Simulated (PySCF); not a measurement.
**C7H11NSi2: density, localisation and related maps**

Input file:

```
{"job": {"kind": "nmr", "xc": "PBE0", "basis": "pcSseg-1"}, "charge": 0, "multiplicity": 1}
N     -3.872573    -0.308303    -1.462117
C     -3.268379    -0.282747    -0.489741
C     -2.501158    -0.229163     0.717160
C     -2.153787     1.181249     1.238585
C     -0.708298     0.724994     1.464704
C     -0.983481    -0.528549     0.613215
Si    -0.252456    -0.455664    -1.150249
C      1.579486    -0.436055    -0.890763
C      2.776456    -0.411870    -0.706652
Si     4.605235    -0.363391    -0.427848
H     -2.998436    -0.842236     1.475064
H     -2.708660     1.508324     2.116270
H     -2.241335     1.937050     0.459308
H     -0.500821     0.491685     2.508614
H      0.067507     1.395637     1.099092
H     -0.703132    -1.464372     1.101163
H     -0.650564     0.791684    -1.809051
H     -0.661330    -1.643832    -1.901580
H      4.886435     0.695576     0.545558
H      5.252429    -0.076242    -1.709936
H      5.027941    -1.666834     0.090819
```

Run with:

```sh
OMP_NUM_THREADS=1 python probes_run.py task.json out
```

Geometry: GFN2-xTB.

Method: PBE0/pcSseg-1, SCF density, gas phase, non-relativistic (PySCF 2.14.0).

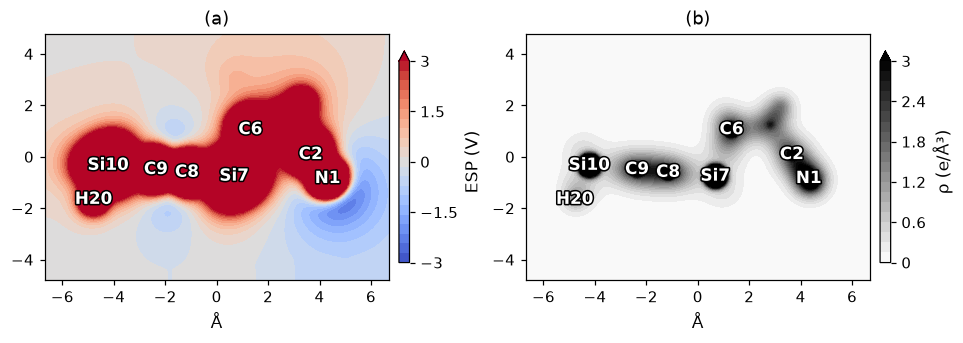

Figure 1. (a) electrostatic potential; (b) electron density on the plane of atoms C6, Si7 and C8.

> What do the fields say about this system?

- Atoms in the plane: N, C, Si and H.
- C–N (1.15 Å): the density is about 3.6 e/Å³ at the midpoint.
- C–C (1.21 Å): ρ is about 2.8 e/Å³ halfway.
- C–Si (1.85 Å): ρ is about 0.92 e/Å³ halfway.
- C–Si (1.91 Å): the density is about 0.91 e/Å³ at the midpoint.
- Si–H (1.46 Å): ρ at the midpoint is about 0.81 e/Å³.
- In this plane, outside the dense part of the molecule, the potential is most negative (−2.3 V) near N1.

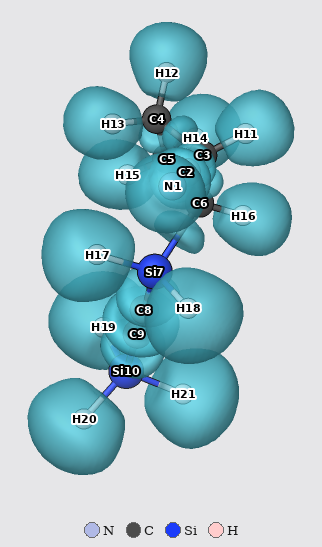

Figure 2. Isosurface of the ELF at 0.8 (cyan), seen at an oblique angle. Only the valence region is drawn (cores and ρ < 0.01 e/Å³ removed).

> What do the ELF domains correspond to?

At this value the surface marks out six regions between bonded C–C atoms (shared pairs), one region between bonded C–N atoms (shared pairs), three regions between bonded C–Si atoms (shared pairs), eleven regions around hydrogen nuclei and one lobe on N, pointing away from the bonds (lone pairs).


C–N (1.15 Å): the ELF peaks at about 0.85 between the atoms (a short, multiple covalent bond). C–C (1.21 Å): the ELF peaks at about 0.90 between the atoms (a multiple bond).

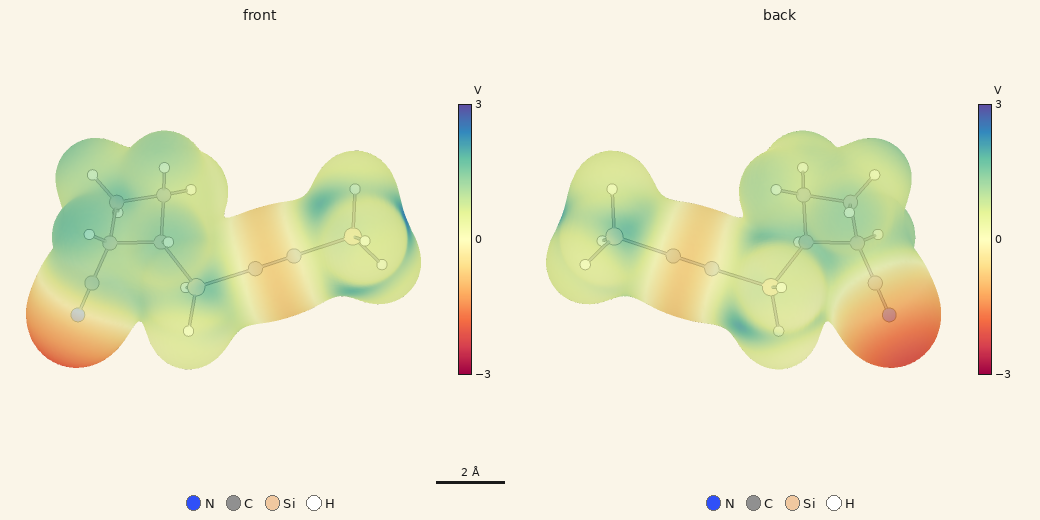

Figure 3. The electrostatic potential painted on the density surface at 0.004 e/bohr³, seen from the front and from behind; the colour scale runs from red (negative) to blue (positive).

> Where is the surface potential most negative and most positive?

The most negative region (about −2.1 V, or −48 kcal/mol for a unit charge) lies over N1, the most positive (about +2.1 V, or +48 kcal/mol for a unit charge) over Si10. N1 is a likely acceptor of a hydrogen bond.

Timing: the PBE0/pcSseg-1 NMR shielding run behind this (21 atoms in its input) took 86 s (wall time) on one thread of Arm Neoverse V2, with a peak memory of 1.1 GiB. The host was shared, so the time is rough.
